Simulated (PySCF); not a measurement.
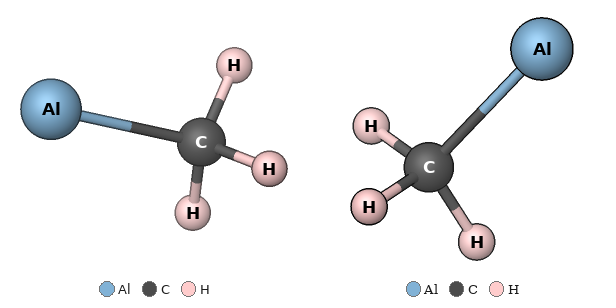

(Drawn from a calculation with PySCF.)

Two views of one molecule.

Description:

The molecule is CH3Al. The point group is C3v. Coordination: 1 C tetrahedral.

The PBE0-D4/def2-TZVP relaxation behind this (5 atoms in its input) needed 8.1 s on 4 threads of Arm Neoverse V1. The host was shared, so the time is rough.
